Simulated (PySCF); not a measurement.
## Run report: B2Si2NH8O3, geometry relaxation (part 1 of 3)

System: B2Si2NH8O3, multiplicity 2.
Method: PBE0-D3(BJ)/def2-SVP geometry optimisation, gas phase (PySCF 2.14.0).

The run did not end well.

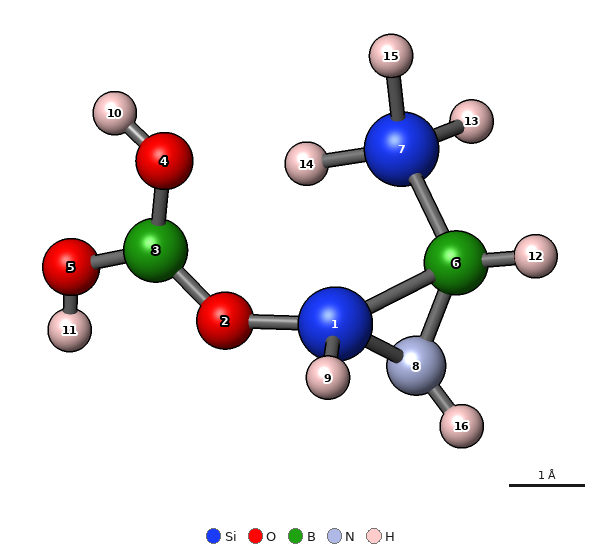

Figure 1. The structure as given in the input (ball-and-stick view, seen at a tilt; atoms are numbered from 1 in the order of the input).

## Input file
```
{"job": {"xc": "PBE0", "basis": "def2-SVP", "d3": "d3bj", "grid": 2, "kind": "geom", "shake": 0.01}, "charge": 0, "multiplicity": 2}
Si     0.155031     1.505704    -0.086769
O      1.103387     0.532216    -0.924260
B      1.867246    -0.527064    -0.638034
O      2.166864    -0.826169     0.664744
O      2.440246    -1.282605    -1.625181
B     -1.672085     0.943043     0.635105
Si    -1.511034    -1.011817     0.956615
N     -1.436140     1.448963    -0.766733
H      0.871943     2.792023     0.028785
H      2.668329    -1.613431     0.801217
H      2.202371    -1.012218    -2.494354
H     -2.314387     1.609345     1.367988
H     -2.877561    -1.655688     0.981000
H     -0.787405    -1.798889    -0.027035
H     -0.931701    -1.368355     2.262396
H     -1.956556     2.253627    -1.113340
```

The first line tells a small driver script what to run in PySCF; the rest is the geometry in Å.

Run as:
```bash
OMP_NUM_THREADS=1 python <driver script> task.json out
```

## The program's output
```
step   0  E = -913.04788552  max force = 0.031028
step   1  E = -913.06101565  max force = 0.006401
step   2  E = -913.06169034  max force = 0.003423
step   3  E = -913.06242194  max force = 0.003700
step   4  E = -913.06265441  max force = 0.004048
step   5  E = -913.06284954  max force = 0.003556
step   6  E = -913.06298667  max force = 0.002368
step   7  E = -913.06310740  max force = 0.002583
step   8  E = -913.06328455  max force = 0.003838
step   9  E = -913.06389550  max force = 0.028327
step  10  E = -913.06436312  max force = 0.009459
step  11  E = -913.06596747  max force = 0.012833
step  12  E = -913.06740727  max force = 0.010377
step  13  E = -913.07080937  max force = 0.015170
step  14  E = -913.07362781  max force = 0.021926
step  15  E = -913.07770295  max force = 0.019164
step  16  E = -913.07887296  max force = 0.014060
step  17  E = -913.08065297  max force = 0.014112
step  18  E = -913.08189266  max force = 0.006935
step  19  E = -913.08268888  max force = 0.005528
step  20  E = -913.08371476  max force = 0.004889
step  21  E = -913.08403811  max force = 0.005555
step  22  E = -913.08422351  max force = 0.004094
step  23  E = -913.08445170  max force = 0.004448
step  24  E = -913.08457059  max force = 0.002633
step  25  E = -913.08471485  max force = 0.001954
step  26  E = -913.08488117  max force = 0.000871
step  27  E = -913.08497415  max force = 0.001460
step  28  E = -913.08511045  max force = 0.002324
step  29  E = -913.08523324  max force = 0.002687
step  30  E = -913.08538689  max force = 0.002064
step  31  E = -913.08557486  max force = 0.001584
step  32  E = -913.08576222  max force = 0.001774
step  33  E = -913.08595301  max force = 0.002105
step  34  E = -913.08621384  max force = 0.002833
step  35  E = -913.08656382  max force = 0.003355
step  36  E = -913.08678582  max force = 0.002853
step  37  E = -913.08709040  max force = 0.001837
step  38  E = -913.08719325  max force = 0.001093
step  39  E = -913.08724469  max force = 0.000952
step  40  E = -913.08726801  max force = 0.000843
step  41  E = -913.08728758  max force = 0.000419
step  42  E = -913.08733315  max force = 0.000826
step  43  E = -913.08743707  max force = 0.004385
step  44  E = -913.08750260  max force = 0.002210
step  45  E = -913.08764925  max force = 0.001948
optimisation not converged
```

## Trajectory as extended XYZ (Å, eV, eV/Å), 46 frames, from step=0 to step=45
```
16
Properties=species:S:1:pos:R:3:forces:R:3 step=0 energy=-24845.29847
Si    0.1550    1.5057   -0.0868   -0.8043   0.9964   0.2144
O     1.1034    0.5322   -0.9243    0.6805  -0.5731  -1.0307
B     1.8673   -0.5271   -0.6380    1.5955  -1.4779   0.3604
O     2.1669   -0.8262    0.6647   -0.9832   1.1507  -0.2633
O     2.4402   -1.2826   -1.6252    0.1158  -0.2644   1.2165
B    -1.6721    0.9430    0.6351   -0.0574   0.4950  -1.2396
Si   -1.5110   -1.0118    0.9566   -0.4437  -0.5112   0.6568
N    -1.4361    1.4490   -0.7667   -0.2972   0.1137   0.5434
H     0.8719    2.7920    0.0288   -0.1100   0.2316   0.1558
H     2.6683   -1.6134    0.8012    0.5353  -0.8301  -0.0651
H     2.2024   -1.0122   -2.4943   -0.3654   0.3754  -1.0772
H    -2.3144    1.6094    1.3680   -0.5986   0.1950   0.6281
H    -2.8776   -1.6557    0.9810   -0.0543   0.2451  -0.0684
H    -0.7874   -1.7989   -0.0270    0.5341  -0.2655  -0.7308
H    -0.9317   -1.3684    2.2624    0.2291   0.0279   0.4517
H    -1.9566    2.2536   -1.1133    0.0236   0.0913   0.2479
16
Properties=species:S:1:pos:R:3:forces:R:3 step=1 energy=-24845.65576
Si    0.1531    1.5037   -0.1539    0.0314  -0.0714  -0.1330
O     1.1393    0.4832   -0.9980    0.0812  -0.1221  -0.1331
B     1.9111   -0.6004   -0.6434   -0.2131   0.3292   0.0182
O     2.1061   -0.8341    0.6765    0.0845  -0.1625   0.1724
O     2.4669   -1.3904   -1.5939    0.0750  -0.1107  -0.1057
B    -1.7186    0.9658    0.6068   -0.2705   0.1740  -0.0067
Si   -1.4674   -1.0244    0.9497    0.0942   0.0228   0.0707
N    -1.4881    1.5468   -0.7262    0.0739   0.0410   0.0108
H     0.8248    2.8172    0.0003   -0.0174   0.0260  -0.0295
H     2.6016   -1.6428    0.8420   -0.0043   0.0377  -0.0062
H     2.2234   -1.1154   -2.4840   -0.0142  -0.0001   0.0550
H    -2.4045    1.5685    1.4107   -0.0440  -0.1683   0.0553
H    -2.8383   -1.6404    0.9421   -0.0270  -0.0156  -0.0065
H    -0.6742   -1.7262   -0.1038    0.0241  -0.0404  -0.0525
H    -0.8563   -1.3181    2.2807    0.0088   0.0209   0.0157
H    -1.9904    2.3945   -0.9844    0.1174   0.0394   0.0751
16
Properties=species:S:1:pos:R:3:forces:R:3 step=2 energy=-24845.67412
Si    0.1382    1.5161   -0.1623    0.0115   0.0030   0.0142
O     1.1053    0.4685   -0.9960    0.0995  -0.0396   0.0208
B     1.8576   -0.6149   -0.6060   -0.0158  -0.0081  -0.0161
O     2.0797   -0.8467    0.7140   -0.0407   0.1425   0.0281
O     2.3828   -1.4418   -1.5461    0.0683  -0.0895  -0.0657
B    -1.7422    0.9748    0.5918   -0.1507   0.1760  -0.0875
Si   -1.3836   -1.0061    0.9027    0.0030  -0.0426   0.0503
N    -1.5038    1.5958   -0.7229    0.0754  -0.0479   0.0752
H     0.8248    2.8221   -0.0027   -0.0081   0.0065  -0.0522
H     2.5693   -1.6599    0.8717   -0.0054   0.0141  -0.0414
H     2.1231   -1.1835   -2.4357   -0.0124   0.0047   0.0013
H    -2.4450    1.5310    1.4135   -0.0195  -0.1424   0.0314
H    -2.7203   -1.6971    0.8824   -0.0013  -0.0167  -0.0006
H    -0.5508   -1.6515   -0.1615   -0.0580  -0.0227   0.0017
H    -0.7591   -1.2799    2.2326   -0.0095   0.0245  -0.0070
H    -1.9876    2.4606   -0.9543    0.0636   0.0381   0.0475
16
Properties=species:S:1:pos:R:3:forces:R:3 step=3 energy=-24845.69402
Si    0.1449    1.4988   -0.1678    0.1279   0.0479   0.1472
O     1.0939    0.4478   -1.0215   -0.0745  -0.0172  -0.1162
B     1.8738   -0.6042   -0.6097    0.1628  -0.0791   0.0395
O     2.1902   -0.7172    0.7093   -0.0926   0.0724  -0.0907
O     2.3482   -1.5048   -1.5149   -0.0422   0.0649   0.1212
B    -1.7584    0.9654    0.5816   -0.0508   0.1107  -0.1207
Si   -1.4188   -1.0279    0.8652   -0.0614   0.0126  -0.0688
N    -1.4979    1.6457   -0.6995    0.0280  -0.1903   0.0931
H     0.8523    2.7926    0.0034   -0.0069   0.0044  -0.0347
H     2.7070   -1.5063    0.8945    0.0192  -0.0436   0.0004
H     2.0158   -1.3226   -2.3985   -0.0165   0.0003  -0.0533
H    -2.4603    1.4772    1.4297   -0.0242  -0.0464   0.0209
H    -2.7641   -1.7067    0.8389    0.0368  -0.0031   0.0164
H    -0.6004   -1.6820   -0.2078   -0.0053  -0.0023   0.0388
H    -0.7992   -1.3125    2.1951    0.0075   0.0201  -0.0124
H    -1.9385    2.5443   -0.8770   -0.0077   0.0486   0.0191
16
Properties=species:S:1:pos:R:3:forces:R:3 step=4 energy=-24845.70035
Si    0.1532    1.4949   -0.1619    0.1764   0.0295   0.1563
O     1.0875    0.4464   -1.0367   -0.0749   0.0195  -0.2081
B     1.8740   -0.5966   -0.6165    0.0003  -0.0614   0.0738
O     2.1888   -0.6733    0.7042    0.0424  -0.0309  -0.0329
O     2.3281   -1.5281   -1.4990   -0.0199   0.0948   0.0646
B    -1.7657    0.9609    0.5761   -0.0447   0.0245  -0.0833
Si   -1.4142   -1.0311    0.8456   -0.0277   0.0077  -0.0402
N    -1.4896    1.6585   -0.6863   -0.0439  -0.0784   0.0325
H     0.8644    2.7871    0.0061   -0.0078   0.0116  -0.0234
H     2.7010   -1.4615    0.9082    0.0106  -0.0211   0.0280
H     1.9809   -1.3730   -2.3829    0.0016  -0.0050  -0.0168
H    -2.4777    1.4470    1.4307   -0.0156  -0.0027   0.0061
H    -2.7481   -1.7290    0.8183    0.0092  -0.0014   0.0130
H    -0.5828   -1.6815   -0.2185   -0.0021  -0.0024   0.0221
H    -0.7954   -1.3016    2.1780    0.0091  -0.0013   0.0060
H    -1.9159    2.5685   -0.8441   -0.0130   0.0171   0.0022
16
Properties=species:S:1:pos:R:3:forces:R:3 step=5 energy=-24845.70566
Si    0.1680    1.4842   -0.1469    0.1829   0.0293   0.1058
O     1.0848    0.4461   -1.0562   -0.0626  -0.0062  -0.0564
B     1.8878   -0.5810   -0.6256   -0.0020  -0.0565   0.0266
O     2.2348   -0.6413    0.6870    0.0216  -0.0046   0.0388
O     2.3300   -1.5222   -1.4989    0.0089  -0.0259  -0.1078
B    -1.7834    0.9517    0.5591   -0.1056  -0.0951   0.0013
Si   -1.4442   -1.0392    0.8432    0.0475   0.0129  -0.0039
N    -1.4734    1.6652   -0.6762   -0.0752   0.0739  -0.0221
H     0.8781    2.7784    0.0122   -0.0107   0.0233  -0.0017
H     2.7530   -1.4277    0.8889   -0.0245   0.0372  -0.0015
H     1.9588   -1.3907   -2.3780    0.0290  -0.0070   0.0390
H    -2.5158    1.4142    1.4099   -0.0071   0.0562  -0.0099
H    -2.7716   -1.7453    0.8137   -0.0263   0.0103   0.0036
H    -0.5930   -1.7142   -0.1868    0.0274  -0.0002  -0.0165
H    -0.8447   -1.2791    2.1902    0.0099  -0.0179   0.0189
H    -1.8807    2.5884   -0.8144   -0.0132  -0.0296  -0.0143
16
Properties=species:S:1:pos:R:3:forces:R:3 step=6 energy=-24845.70939
Si    0.1743    1.4788   -0.1310    0.1148   0.0142   0.0190
O     1.0720    0.4405   -1.0629   -0.0395  -0.0443  -0.0389
B     1.8774   -0.5875   -0.6337    0.0177   0.0884  -0.0073
O     2.2251   -0.6342    0.6795    0.0286  -0.0684   0.0416
O     2.3328   -1.5221   -1.5073   -0.0131  -0.0349  -0.0556
B    -1.7985    0.9484    0.5517   -0.1218  -0.1054   0.0187
Si   -1.4373   -1.0376    0.8427    0.0570  -0.0040   0.0346
N    -1.4687    1.6701   -0.6686   -0.0107   0.0978   0.0105
H     0.8845    2.7748    0.0223   -0.0094   0.0135  -0.0027
H     2.7469   -1.4157    0.8900   -0.0152   0.0291   0.0049
H     1.9662   -1.3941   -2.3886    0.0163   0.0028   0.0322
H    -2.5463    1.4013    1.3957    0.0040   0.0520  -0.0201
H    -2.7559   -1.7602    0.8041   -0.0223   0.0097  -0.0035
H    -0.5623   -1.7088   -0.1699    0.0060   0.0009  -0.0178
H    -0.8508   -1.2625    2.1995   -0.0020  -0.0161   0.0020
H    -1.8710    2.5964   -0.8021   -0.0106  -0.0351  -0.0175
16
Properties=species:S:1:pos:R:3:forces:R:3 step=7 energy=-24845.71268
Si    0.1822    1.4736   -0.1124    0.0229   0.0146  -0.0830
O     1.0650    0.4387   -1.0669    0.0336  -0.0519   0.0329
B     1.8824   -0.5842   -0.6436   -0.0454   0.0720  -0.0235
O     2.2258   -0.6410    0.6712    0.0092  -0.0187  -0.0018
O     2.3434   -1.5103   -1.5247    0.0151  -0.0148   0.0143
B    -1.8183    0.9415    0.5418   -0.1328  -0.0765   0.0155
Si   -1.4362   -1.0387    0.8540    0.0483  -0.0116   0.0305
N    -1.4628    1.6709   -0.6626    0.0857   0.0341   0.0908
H     0.8857    2.7758    0.0313   -0.0047   0.0042  -0.0036
H     2.7496   -1.4206    0.8805    0.0062   0.0019  -0.0019
H     1.9811   -1.3759   -2.4059   -0.0053   0.0132  -0.0027
H    -2.5847    1.3921    1.3711    0.0060   0.0351  -0.0234
H    -2.7509   -1.7695    0.7997   -0.0044   0.0105  -0.0061
H    -0.5373   -1.7109   -0.1379   -0.0168   0.0066  -0.0079
H    -0.8722   -1.2508    2.2235   -0.0090  -0.0033  -0.0145
H    -1.8644    2.5968   -0.7978   -0.0086  -0.0151  -0.0157
16
Properties=species:S:1:pos:R:3:forces:R:3 step=8 energy=-24845.71750
Si    0.1921    1.4567   -0.0820   -0.0217   0.0214  -0.1973
O     1.0502    0.4244   -1.0686    0.0769  -0.0388   0.1185
B     1.8958   -0.5800   -0.6555   -0.0332   0.0521  -0.0524
O     2.2573   -0.6378    0.6552   -0.0370   0.0315  -0.0231
O     2.3685   -1.4911   -1.5470    0.0242  -0.0134   0.0556
B    -1.8587    0.9309    0.5311   -0.1518  -0.0585   0.0109
Si   -1.4494   -1.0406    0.8677    0.0150  -0.0131   0.0288
N    -1.4539    1.6687   -0.6444    0.1461  -0.0166   0.1770
H     0.8882    2.7670    0.0404    0.0016  -0.0004  -0.0020
H     2.8024   -1.4045    0.8548    0.0245  -0.0222  -0.0106
H     1.9990   -1.3541   -2.4242   -0.0200   0.0138  -0.0332
H    -2.6533    1.3809    1.3350    0.0004   0.0146  -0.0317
H    -2.7599   -1.7779    0.7872    0.0104   0.0021  -0.0052
H    -0.5215   -1.7118   -0.0980   -0.0274   0.0127   0.0016
H    -0.9200   -1.2396    2.2529   -0.0057   0.0022  -0.0158
H    -1.8483    2.5965   -0.7834   -0.0022   0.0127  -0.0209
16
Properties=species:S:1:pos:R:3:forces:R:3 step=9 energy=-24845.73412
Si    0.2748    1.3099    0.1560   -0.4599   0.1539  -1.4567
O     0.9677    0.3238   -1.0303    0.4846   0.0004   0.7816
B     2.0092   -0.5290   -0.7422    0.0402  -0.1833  -0.2969
O     2.5041   -0.6188    0.5265   -0.3196   0.2608  -0.0840
O     2.5506   -1.2869   -1.7393    0.1017   0.0069   0.2481
B    -2.0928    0.8413    0.4114   -0.4575  -0.1836   0.5945
Si   -1.5989   -1.0550    1.0005   -0.2744  -0.0473  -0.0280
N    -1.3680    1.5972   -0.5154    0.6775   0.1246   0.5837
H     0.9117    2.6687    0.1292    0.1301  -0.0282   0.1731
H     3.1995   -1.2721    0.6179    0.1351  -0.1140  -0.0629
H     2.1117   -1.1184   -2.5749   -0.0977   0.0112  -0.1704
H    -3.0631    1.3012    0.9919   -0.1204  -0.1660  -0.2255
H    -2.8726   -1.8205    0.7327    0.1183  -0.0506   0.0245
H    -0.4913   -1.7550    0.2764   -0.0194   0.0274   0.0379
H    -1.3510   -1.1374    2.4741    0.0225   0.0257  -0.0060
H    -1.7032    2.5386   -0.6932    0.0389   0.1621  -0.1129
16
Properties=species:S:1:pos:R:3:forces:R:3 step=10 energy=-24845.74685
Si    0.2127    1.4029   -0.0086   -0.0184   0.0371  -0.4425
O     1.0200    0.3738   -1.0565    0.1013   0.0751   0.2613
B     1.9507   -0.5687   -0.6874    0.0635  -0.0800  -0.0838
O     2.3652   -0.6422    0.6088   -0.1752   0.1596  -0.0820
O     2.4638   -1.4193   -1.6205    0.0233   0.0250   0.1583
B    -1.9802    0.8996    0.5057   -0.1491   0.0830  -0.0498
Si   -1.5065   -1.0451    0.9224   -0.1045   0.0065  -0.0269
N    -1.4373    1.6541   -0.5857    0.2384  -0.2558   0.4864
H     0.8933    2.7319    0.0607    0.0138  -0.0185  -0.0024
H     2.9843   -1.3596    0.7629    0.0714  -0.0796  -0.0349
H     2.0718   -1.2643   -2.4832   -0.0500   0.0042  -0.1093
H    -2.8500    1.3609    1.2223   -0.0517  -0.0630  -0.0782
H    -2.8056   -1.7931    0.7596    0.0540  -0.0276   0.0119
H    -0.5065   -1.7068    0.0243   -0.0446   0.0256   0.0378
H    -1.0764   -1.2212    2.3439    0.0071   0.0241  -0.0079
H    -1.8111    2.5849   -0.7473    0.0206   0.0844  -0.0380
16
Properties=species:S:1:pos:R:3:forces:R:3 step=11 energy=-24845.79050
Si    0.2342    1.3620    0.0447   -0.0365   0.0464  -0.6599
O     1.0076    0.3408   -1.0460    0.1220   0.1327   0.3772
B     1.9936   -0.5581   -0.7154    0.1183  -0.1376  -0.1229
O     2.4484   -0.6410    0.5678   -0.2522   0.2091  -0.1005
O     2.5276   -1.3616   -1.6804    0.0256   0.0381   0.2060
B    -2.0608    0.8752    0.4788   -0.1594   0.1046   0.0182
Si   -1.5598   -1.0470    0.9671   -0.1723   0.0055  -0.0523
N    -1.4193    1.6379   -0.5386    0.3057  -0.3079   0.6566
H     0.9064    2.7009    0.0854    0.0302  -0.0342   0.0146
H     3.1138   -1.3217    0.6864    0.0970  -0.0999  -0.0495
H     2.1143   -1.1969   -2.5307   -0.0661   0.0022  -0.1421
H    -2.9889    1.3355    1.1197   -0.0882  -0.0958  -0.1416
H    -2.8411   -1.8105    0.7408    0.0785  -0.0427   0.0223
H    -0.4992   -1.7072    0.1401   -0.0463   0.0305   0.0488
H    -1.2152   -1.1943    2.4150    0.0140   0.0335  -0.0034
H    -1.7731    2.5735   -0.7133    0.0298   0.1154  -0.0717
16
Properties=species:S:1:pos:R:3:forces:R:3 step=12 energy=-24845.82968
Si    0.2638    1.3461    0.0366    0.1661   0.0269  -0.4826
O     1.0547    0.3528   -1.0600   -0.0412   0.0495   0.0150
B     2.0567   -0.5358   -0.7611   -0.0749   0.0652  -0.0275
O     2.5028   -0.5892    0.5226    0.1127  -0.1153   0.0138
O     2.5970   -1.3330   -1.7255   -0.0453   0.0666   0.0778
B    -2.0623    0.8596    0.4848   -0.3785   0.0135   0.0755
Si   -1.6661   -1.0734    1.0088   -0.0445   0.0797  -0.0824
N    -1.3930    1.6193   -0.5121    0.2423  -0.1727   0.5336
H     0.9324    2.6855    0.0840    0.0107   0.0005   0.0210
H     3.1877   -1.2537    0.6415    0.0325  -0.0182   0.0207
H     2.1705   -1.1873   -2.5759    0.0019  -0.0097   0.0015
H    -3.0033    1.3238    1.1001   -0.1199   0.0070  -0.1414
H    -2.9572   -1.8099    0.7692    0.0313  -0.0094   0.0155
H    -0.6087   -1.7840    0.2288    0.0643  -0.0117  -0.0089
H    -1.3583   -1.1974    2.4669    0.0170   0.0287   0.0145
H    -1.7282    2.5642   -0.6876    0.0254  -0.0007  -0.0460
16
Properties=species:S:1:pos:R:3:forces:R:3 step=13 energy=-24845.92226
Si    0.2829    1.3107    0.0570    0.7801  -0.0802   0.1309
O     1.1069    0.3430   -1.0172   -0.1686  -0.0177  -0.3747
B     2.1248   -0.5409   -0.7830   -0.2150   0.1689   0.0418
O     2.6368   -0.6118    0.4681    0.5054  -0.3520   0.2160
O     2.6156   -1.3236   -1.7761   -0.0922  -0.0976  -0.4821
B    -2.1710    0.8790    0.5023   -0.4271  -0.3934  -0.1345
Si   -1.7636   -1.0301    1.0372    0.0644  -0.0139   0.3003
N    -1.3689    1.5756   -0.4288   -0.3301   0.6234   0.2779
H     0.9613    2.6433    0.1034   -0.0580   0.0863  -0.0063
H     3.3464   -1.2690    0.5102   -0.1979   0.1895   0.0805
H     2.1323   -1.1971   -2.6061    0.1763  -0.0202   0.3029
H    -3.1894    1.3184    0.9951   -0.0374   0.2226  -0.2312
H    -2.9599   -1.8818    0.7468   -0.1103  -0.0097  -0.0238
H    -0.6056   -1.6764    0.3607    0.1480  -0.0440  -0.0925
H    -1.5288   -1.0885    2.5136    0.0051  -0.0665   0.0578
H    -1.6312    2.5369   -0.6620   -0.0427  -0.1956  -0.0630
```

Time and hardware: the PBE0-D3(BJ)/def2-SVP geometry optimisation behind this (16 atoms in its input) lasted 26 min of wall time on one thread of Intel Xeon Platinum 8259CL, with a peak memory of 0.9 GiB. The host was shared with other jobs.
